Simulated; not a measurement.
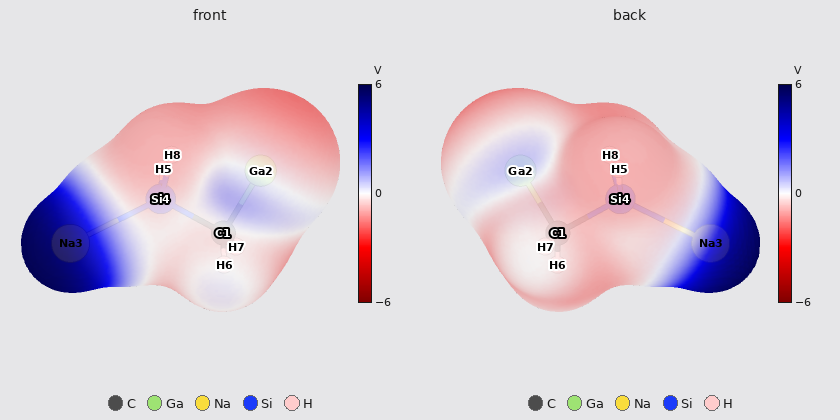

Figure 1: CH4GaNaSi (SMILES [Na][SiH2][CH2][Ga]). The electrostatic potential painted on the density surface at 0.002 e/bohr³, seen from the front and from behind; red is negative and blue positive.

Geometry: PBE0-D3(BJ)/def2-SVP.

Computed with isolated molecule in a Gaussian basis; Kohn-Sham density functional theory, functional PBE0.

The calculation's input:

```
basis:
  gaussian:
    orbitals: def2-TZVPD
crystal:
  periodic: [false, false, false]
  atoms:
    - symbol: C
      position_ang: [-0.494747, 1.019466, 0.290641]
    - symbol: Ga
      position_ang: [1.412544, 1.224412, 1.037543]
    - symbol: Na
      position_ang: [-1.139605, 1.688881, -3.728565]
    - symbol: Si
      position_ang: [0.129065, 0.714151, -1.479478]
    - symbol: H
      position_ang: [0.538287, -0.746347, -1.494910]
    - symbol: H
      position_ang: [-1.097474, 1.937480, 0.393233]
    - symbol: H
      position_ang: [-1.061108, 0.169716, 0.704310]
    - symbol: H
      position_ang: [1.556885, 1.326530, -1.378215]
hamiltonian:
  xc: pbe0
output: {forces: true, orbitals: {seedname: orbitals}}
```

Launched as:

```sh
dft run input.yaml --threads 2 --pin off --max-ram 4350MiB --events-out events.jsonl --progress --plain --runs-dir runs
```

Question: Which sites attract a positive test charge, and which a negative one?

Answer: A positive charge is drawn to the negative regions and a negative charge to the positive ones. The most negative region (about −1.5 V) lies over H8, the most positive (about +5.8 V) over Na3.

Cost: the run behind this (8 atoms in its input) took 9.6 s of wall time on 2 threads of Arm Neoverse V2. The host was shared with other jobs. The program was a development build.
